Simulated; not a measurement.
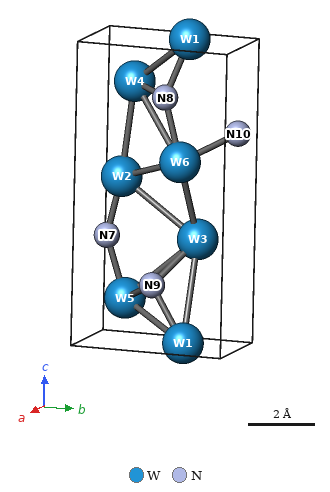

*The input geometry (ball-and-stick view of the cell of the calculation, seen slightly off an axis; atoms are numbered from 1 in the order of the input). An atom can appear more than once, as a periodic image.*

# Run report: W₃N₂, geometry relaxation

System: W₃N₂ (10 atoms in the cell).
Method: DFT PBE, scalar-relativistic, plane waves, PAW.

The structure was made by a generator, so it may or may not be a known phase. The run did not end well. Figures and captions count atoms from 1; the log counts them from 0 in places.

The program's output
```
Engine: dft, x86_64-unknown-linux-gnu
Pseudopotentials: kind: paw
Pseudopotential: W, paw, valence charge 14, recommended cutoff 420 eV (normal), W.paw
Pseudopotential: N, paw, valence charge 5, recommended cutoff 420 eV (normal), N.paw
Functional definition: PBE
  parameter kappa = 0.804
  parameter beta = 0.06672455060314922
  exchange = pbe_x(kappa = kappa, mu = beta*pi^2/3)
  correlation = pbe_c(beta = beta)
Crystal: 10 atoms, lattice volume = 129.019 Å³
Basis set: ecut = 420 eV, 2533 PW (Γ), exchange–correlation on 40×72×128 points (8 copies of the dense FFT grid, shifted against one another)
Bands: 63, of which v1, the nominal top of the filled ones, is band 52 counted from 1 (51 counted from 0)
Symmetry: 1 space group operations
Space group: P1 (ITA 1), of the structure as read, at distance tolerance 5.1e-5 Å
k-points: 228 of 448 (time reversal used)
Non-local potential: W, projectors of the file, l = 0: 3, l = 1: 2, l = 2: 2, l = 3: 1
Non-local potential: N, projectors of the file, l = 0: 2, l = 1: 2, l = 2: 1
PAW form: soft (Blöchl's): semilocal exchange-correlation on the pseudo side does not see the compensation charge
PAW one-centre angular grid: W, 590 points (default); XC on 64 Gauss nodes
PAW one-centre angular grid: N, 110 points (default); XC on 64 Gauss nodes
Initial density: superposition of atomic densities (neutral atoms: chi_scale 0, normalization atom), corrected by the library's trained network
Initial wavefunctions: pseudopotential atomic-orbital guess
Functional: x = pbe(κ = 0.804, μ = 0.2195149727645171), c = pbe(β = 0.06672455060314922)
SCF iter   1: F=—  HF=-63844.797120 eV  |F-HF|=—  |Δ(HF+E_count)|=         —  Δρ=1.07e-2  dr2=1.51e-1  ethr=1.77e-3  ⟨swp⟩=5.3  Hψ=54341  notcnv=0
preconditioner: auto → Kerker (q_TF=auto, 2.632 Å⁻¹)  [metal: Δε(μ)=0.002 eV  Ē_g=7.574 eV  σ=0.100 eV  W_gap=0.01  n_scr=36 (ndim 8)  ℏωp=24.5 eV  f_vac=0.000  D(μ)=4.18/eV (n_scr^D=26)]
SCF iter   2: F=—  HF=-63844.782211 eV  |F-HF|=—  |Δ(HF+E_count)|=   1.49e-2  Δρ=6.09e-3  dr2=5.59e-2  ethr=1.45e-4  ⟨swp⟩=1.0  Hψ=16644  notcnv=0
SCF iter   3: F=—  HF=-63844.774737 eV  |F-HF|=—  |Δ(HF+E_count)|=   7.47e-3  Δρ=7.81e-4  dr2=1.44e-3  ethr=5.38e-5  ⟨swp⟩=2.3  Hψ=19619  notcnv=0
SCF iter   4: F=—  HF=-63844.774588 eV  |F-HF|=—  |Δ(HF+E_count)|=   1.49e-4  Δρ=2.61e-4  dr2=1.78e-4  ethr=1.39e-6  ⟨swp⟩=2.0  Hψ=18625  notcnv=0
SCF iter   5: F=—  HF=-63844.774570 eV  |F-HF|=—  |Δ(HF+E_count)|=   1.81e-5  Δρ=8.30e-5  dr2=1.67e-5  ethr=1.71e-7  ⟨swp⟩=2.0  Hψ=19627  notcnv=0
SCF iter   6: F=—  HF=-63844.774564 eV  |F-HF|=—  |Δ(HF+E_count)|=   5.77e-6  Δρ=2.84e-5  dr2=1.39e-6  ethr=1.61e-8  ⟨swp⟩=2.0  Hψ=20014  notcnv=0
SCF iter   7: F=—  HF=-63844.774564 eV  |F-HF|=—  |Δ(HF+E_count)|=   5.54e-9  Δρ=7.57e-6  dr2=1.24e-7  ethr=1.34e-9  ⟨swp⟩=2.0  Hψ=19956  notcnv=0
SCF iter   8: F=-63844.774564 eV  HF=-63844.774564 eV  |F-HF|=3.64e-9  |Δ(HF+E_count)|=   1.03e-9  Δρ=1.97e-6  dr2=7.61e-9  ethr=9.62e-11  ⟨swp⟩=14.2  Hψ=96932  notcnv=0
SCF 1 converged in 8 iterations: F = -63844.774564 eV  dr2 = 7.61e-9
  greatest PAW one-centre occupation: 1.000 electrons in one spin orbital (limit 2), on the W atom at site 5 (counted from 0), in its partial waves of l = 0
relax step   1: F+E_penalty+E_count = -63844.77456412 eV  Δ(F+E_penalty+E_count) = +0.000e0 eV  max|allowed force component| = 1.964e-1 eV/Å  Δτ_max = 0.0000 Å  P = +0.043 GPa  Ω = 129.019 Å³  (8 SCF iters, dr2 threshold 1.00e-7 eV, accepted)
Crystal: 10 atoms, lattice volume = 129.216 Å³
Basis set: ecut = 420 eV, 2537 PW (Γ), exchange–correlation on 40×72×128 points (8 copies of the dense FFT grid, shifted against one another)
Initial density: handed on by an earlier stage of this run
Initial wavefunctions: those handed on with the density
iter 1 solved again at ethr=1.47e-5 eV; its pass at ethr=3.10e-3 eV (dr2=1.53e-2 eV) is discarded
SCF iter   1: F=—  HF=-63844.781754 eV  |F-HF|=—  |Δ(HF+E_count)|=         —  Δρ=3.92e-3  dr2=1.57e-2  ethr=1.47e-5  ⟨swp⟩=1.2  Hψ=67970  notcnv=0
preconditioner: auto → Kerker (q_TF=auto, 2.631 Å⁻¹)  [metal: Δε(μ)=0.007 eV  Ē_g=7.557 eV  σ=0.100 eV  W_gap=0.04  n_scr=36 (ndim 8)  ℏωp=24.4 eV  f_vac=0.000  D(μ)=4.37/eV (n_scr^D=26)]
SCF iter   2: F=—  HF=-63844.780218 eV  |F-HF|=—  |Δ(HF+E_count)|=   1.54e-3  Δρ=2.26e-3  dr2=5.56e-3  ethr=1.47e-5  ⟨swp⟩=1.0  Hψ=14364  notcnv=0
SCF iter   3: F=—  HF=-63844.779409 eV  |F-HF|=—  |Δ(HF+E_count)|=   8.09e-4  Δρ=2.57e-4  dr2=1.06e-4  ethr=5.35e-6  ⟨swp⟩=2.2  Hψ=23818  notcnv=0
SCF iter   4: F=—  HF=-63844.779373 eV  |F-HF|=—  |Δ(HF+E_count)|=   3.56e-5  Δρ=7.55e-5  dr2=8.91e-6  ethr=1.02e-7  ⟨swp⟩=2.1  Hψ=20645  notcnv=0
iter 5 did not close the SCF: its close was put off for the readings that it lacked (scf_convergence_deferred on its scf_iter line)
SCF iter   5: F=-63844.779372 eV  HF=-63844.779372 eV  |F-HF|=4.88e-7  |Δ(HF+E_count)|=   5.80e-7  Δρ=1.70e-5  dr2=8.15e-7  ethr=8.57e-9  ⟨swp⟩=2.0  Hψ=20301  notcnv=0
SCF iter   6: F=-63844.779372 eV  HF=-63844.779372 eV  |F-HF|=5.57e-8  |Δ(HF+E_count)|=   1.35e-8  Δρ=4.63e-6  dr2=8.45e-8  ethr=7.84e-10  ⟨swp⟩=8.3  Hψ=103162  notcnv=0
SCF 2 converged in 6 iterations: F = -63844.779372 eV  dr2 = 8.45e-8
relax step   2: F+E_penalty+E_count = -63844.77937243 eV  Δ(F+E_penalty+E_count) = -4.808e-3 eV  max|allowed force component| = 1.515e-1 eV/Å  Δτ_max = 0.0342 Å  P = -0.514 GPa  Ω = 129.216 Å³  energy of the carried Pulay correction = -4.064e-4 eV  (6 SCF iters, dr2 threshold 1.00e-6 eV, accepted)
Crystal: 10 atoms, lattice volume = 128.958 Å³
Basis set: ecut = 420 eV, 2539 PW (Γ), exchange–correlation on 40×72×128 points (8 copies of the dense FFT grid, shifted against one another)
iter 1 solved again at ethr=1.21e-6 eV; its pass at ethr=3.10e-3 eV (dr2=1.26e-3 eV) is discarded
SCF iter   1: F=—  HF=-63844.784508 eV  |F-HF|=—  |Δ(HF+E_count)|=         —  Δρ=1.18e-3  dr2=1.46e-3  ethr=1.21e-6  ⟨swp⟩=3.0  Hψ=67469  notcnv=0
preconditioner: auto → Kerker (q_TF=auto, 2.632 Å⁻¹)  [metal: Δε(μ)=0.008 eV  Ē_g=7.566 eV  σ=0.100 eV  W_gap=0.05  n_scr=36 (ndim 8)  ℏωp=24.5 eV  f_vac=0.000  D(μ)=4.33/eV (n_scr^D=26)]
SCF iter   2: F=—  HF=-63844.784302 eV  |F-HF|=—  |Δ(HF+E_count)|=   2.06e-4  Δρ=6.56e-4  dr2=4.87e-4  ethr=1.21e-6  ⟨swp⟩=1.0  Hψ=14364  notcnv=0
SCF iter   3: F=—  HF=-63844.784182 eV  |F-HF|=—  |Δ(HF+E_count)|=   1.21e-4  Δρ=1.08e-4  dr2=2.19e-5  ethr=4.68e-7  ⟨swp⟩=2.6  Hψ=20518  notcnv=0
SCF iter   4: F=—  HF=-63844.784177 eV  |F-HF|=—  |Δ(HF+E_count)|=   4.22e-6  Δρ=3.57e-5  dr2=2.10e-6  ethr=2.11e-8  ⟨swp⟩=2.0  Hψ=19695  notcnv=0
iter 5 did not close the SCF: its close was put off for the readings that it lacked (scf_convergence_deferred on its scf_iter line)
SCF iter   5: F=-63844.784177 eV  HF=-63844.784177 eV  |F-HF|=4.69e-8  |Δ(HF+E_count)|=   2.58e-7  Δρ=8.16e-6  dr2=1.10e-7  ethr=2.02e-9  ⟨swp⟩=2.0  Hψ=19767  notcnv=0
```

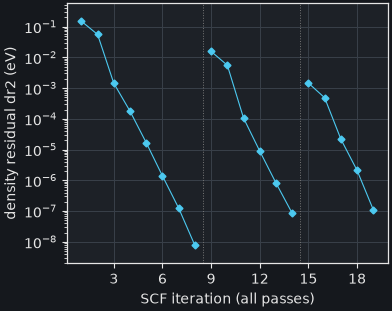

*Convergence of the self-consistent field: density residual dr2 against the SCF iteration. Dotted lines part the SCF passes that the log prints in full.*

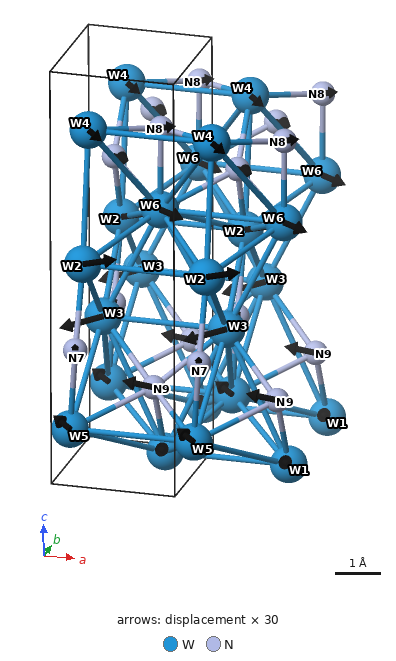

*The starting structure with the displacements (without the part carried along by the change of the cell) as black arrows, magnified 30 times (ball-and-stick view of the cell of the calculation, repeated 2 × 2 × 1, seen slightly off an axis).*

The run was cut off at its time limit before the relaxation converged, so the last structure is only a point on the way. Over 1 geometry step the energy falls by 0.5 meV per atom. Largest force component: 0.2 eV/Å at the start, 0.15 eV/Å at the end. Pressure: 0.04 GPa at the start and −0.51 GPa at the end. The largest move relative to the cell is that of W3, 0.034 Å. By element the largest moves are W 0.034 Å, N 0.024 Å. Cell: a 2.803 → 2.825 Å (+0.8 %), b 4.891 → 4.863 Å (−0.6 %), c 9.433 → 9.422 Å (−0.1 %), α 91.0° → 90.8°, β 93.6° → 93.3°. Volume +0.2 %. Among the contacts that change: W3–W5 3.181 → 3.146 Å, W3–W6 2.864 → 2.895 Å, W2–W3 3.104 → 3.080 Å, W1–W1 2.803 → 2.825 Å. The space group stays P1 (No. 1). (Atoms are counted from 1 in the order of the input.)

Trajectory as extended XYZ (Å, eV, eV/Å), 2 frames, from step=1 to step=2
```
10
Lattice="2.8028 0.0000 0.0000 -0.0624 4.8903 0.0000 -0.5901 -0.1800 9.4128" Properties=species:S:1:pos:R:3:forces:R:3 step=1 energy=-63844.77456 pressure_GPa=0.04
W     1.9310    3.3553    0.2055   -0.0031   0.0711   0.0293
W     0.2871    0.6289    4.9197    0.0522   0.0126   0.0921
W     0.3657    3.1926    3.1716   -0.0581  -0.1964  -0.1826
W     0.1617    0.9555    7.9070    0.0442   0.0394  -0.0774
W     0.2085    0.7795    1.1051   -0.0237   0.0634   0.0956
W     1.5340    3.0035    5.7797    0.0421   0.0133  -0.0382
N     0.3177    0.1887    3.0464    0.0258   0.0548  -0.0097
N     1.5250    2.4711    7.7638   -0.0059  -0.0330   0.0265
N     1.7721    2.2430    1.9030   -0.0405   0.0203   0.1140
N     0.1722    4.3785    6.5557   -0.0329  -0.0456  -0.0496
10
Lattice="2.8252 -0.0013 0.0081 -0.0651 4.8627 0.0082 -0.5677 -0.1626 9.4038" Properties=species:S:1:pos:R:3:forces:R:3 step=2 energy=-63844.77937 pressure_GPa=-0.51
W     1.9366    3.3488    0.2166    0.0236   0.0087  -0.0532
W     0.3283    0.6359    4.9238    0.0569  -0.1515  -0.0222
W     0.3462    3.1656    3.1665   -0.0186   0.0127   0.0409
W     0.1958    0.9645    7.8955   -0.0109   0.0336   0.0782
W     0.1978    0.7870    1.1125    0.0310  -0.0052   0.0232
W     1.5804    2.9923    5.7800   -0.0098   0.0333   0.0204
N     0.3282    0.1938    3.0501   -0.0032   0.1000  -0.0689
N     1.5695    2.4711    7.7689   -0.0334  -0.0437  -0.0390
N     1.7665    2.2337    1.9127   -0.0119  -0.0013   0.0594
N     0.2039    4.3523    6.5594   -0.0237   0.0134  -0.0387
```

The run was set up as follows.

Input
```yaml
crystal:
  lattice:
    - [2.8028210945, 0.0, 0.0]
    - [-0.0623579226, 4.8903468819, 0.0]
    - [-0.5901337125, -0.180004359, 9.4127746135]
  atoms:
    - { symbol: W, position: [0.7088322225, 0.6869042048, 0.0218337092] }
    - { symbol: W, position: [0.2157760688, 0.1478318063, 0.5226658929] }
    - { symbol: W, position: [0.2162156125, 0.6652293304, 0.3369478763] }
    - { symbol: W, position: [0.2395938367, 0.2263024872, 0.8400330161] }
    - { symbol: W, position: [0.1027588359, 0.1637130477, 0.1173994781] }
    - { symbol: W, position: [0.6907709853, 0.6367736206, 0.6140293297] }
    - { symbol: "N", position: [0.1826080622, 0.0504994423, 0.3236452546] }
    - { symbol: "N", position: [0.7296914415, 0.5356689181, 0.8248108656] }
    - { symbol: "N", position: [0.6851774779, 0.4660972849, 0.2021675465] }
    - { symbol: "N", position: [0.2285754568, 0.9209798578, 0.696467031] }
basis:
  ecutwfc: 420
kpoints:
  mp_grid: { grid: [14, 8, 4] }
hamiltonian:
  xc: pbe
scf:
  occupations: { method: gaussian, width: 0.1 }
output:
  forces: true
  stress: true
  eigenvalues: true
  write_density: true
  write_potential: true
  elf: true
  volumetric_format: npy
relax:
  adjacent_minimum: "off"
  f_tol: 0.01
  max_steps: 80
  cell: { stress_tol: 0.05 }
```

Run as:
```bash
dft run input.yaml --threads 1 --pin off --max-ram 2560MiB --backend cpu --events-out ev --progress --plain --runs-dir out
```

Outcome

```csv
quantity,value
outcome,stopped at the time limit
space group (tolerance 0.01 Å),P1 (1)
final cell,"a = 2.825 Å, b = 4.863 Å, c = 9.422 Å, α = 90.85°, β = 93.29°, γ = 90.79°"
hardware,"1 thread of Intel Xeon @ 2.50GHz (Skylake/Cascade Lake), 189 GiB of memory available, shared host"
wall time,15 min
peak memory,1.4 GiB
```

What went wrong

The run was cut off by its time limit, so the output is incomplete.
